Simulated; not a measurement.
# Fe_Al in AlN: formation energy and charge states

Fe on an Al site (Fe_Al) in AlN (F4̄3m), in a supercell of 54 atoms. The energies are r²SCAN results of an electronic-structure code. Formation energies are given with chemical potentials of the pure elements. For Al that is the Al-rich limit. Other conditions shift all charge states alike, by an amount that depends on the compounds of Fe too. Each straight piece belongs to one charge state, whose charge is the slope; dots mark the transition levels.

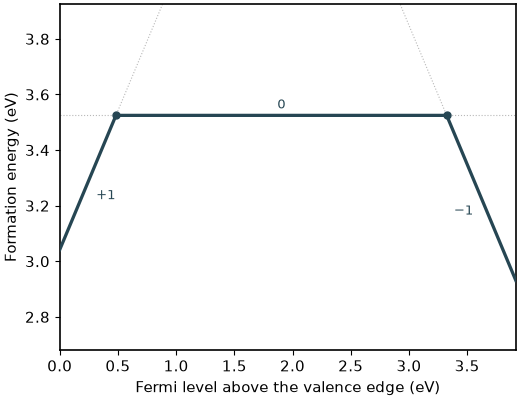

From the valence edge to the conduction edge the lowest charge state goes +1 → 0 → −1. The transition levels are ε(+1/0) = 0.48 eV and ε(0/−1) = 3.32 eV, counted from the valence edge.

Charge states from +1 to −1 were run. Charged states carry corrections for the periodic images and the potential's zero, of up to 0.43 eV. The gap is 3.92 eV in r²SCAN, as a rule still less than the measured one. Fe is taken from the pure element. If one of its compounds is more stable under these conditions, the defect costs more, by the same amount in every charge state. The host's structure is taken as given; whether AlN has it at room conditions isn't tested.

Unless a measurement is named, the values are calculated.

Measured cost of this study's runs, whether or not they are used above, all on 4 threads of Arm Neoverse V2, shared host:

| run | level | formula | atoms | charge | k-mesh | cutoff | runs | wall time |
| --- | --- | --- | --- | --- | --- | --- | --- | --- |
| relaxation of atoms | r2SCAN | Al26FeN27 | 54 | -1 | 1×1×1 | 500 eV | 1 | 79 s |
| relaxation of atoms | r2SCAN, spin-polarised | Al26FeN27 | 54 | -1 | 1×1×1 | 500 eV | 2 | 3.4 to 3.6 min each |
| relaxation of atoms | r2SCAN, spin-polarised | Al26FeN27 | 54 | 0 | 1×1×1 | 500 eV | 3 | 1.8 to 7.1 min each |
| relaxation of atoms | r2SCAN | Al26FeN27 | 54 | +1 | 1×1×1 | 500 eV | 1 | 47 s |
| relaxation of atoms | r2SCAN, spin-polarised | Al26FeN27 | 54 | +1 | 1×1×1 | 500 eV | 2 | 2.4 to 2.9 min each |
| relaxation of atoms and bands | r2SCAN | AlN | 2 | 0 | 3×3×3 | 500 eV | 1 | 1.7 s |
| SCF, from a saved state | r2SCAN | Al26FeN27 | 54 | -1 | 2×2×2 | 500 eV | 1 | 44 s |
| SCF, from a saved state | r2SCAN, spin-polarised | Al26FeN27 | 54 | 0 | 2×2×2 | 500 eV | 6 | 4.6 to 6.9 min each |
| SCF and fields at the nuclei, from a saved state | r2SCAN, spin-polarised | Al26FeN27 | 54 | -1 | 2×2×2 | 500 eV | 2 | 2 to 15 min each |
| SCF and fields at the nuclei, from a saved state | r2SCAN, spin-polarised | Al26FeN27 | 54 | 0 | 2×2×2 | 500 eV | 3 | 86 s to 3 min each |
| SCF, from a saved state | r2SCAN | Al26FeN27 | 54 | +1 | 2×2×2 | 500 eV | 1 | 39 s |
| SCF and fields at the nuclei, from a saved state | r2SCAN, spin-polarised | Al26FeN27 | 54 | +1 | 2×2×2 | 500 eV | 2 | 93 s to 1.9 min each |
| SCF and bands | r2SCAN | AlN | 2 | 0 | 6×6×6 | 500 eV | 1 | 1.2 s |
| place-levels (post-processing) | r2SCAN | Al26FeN27 | 54 | 0 | – | – | 1 | 0.7 s |

Each time is that of one step. Some steps read the files of earlier runs, which need not all be listed here.
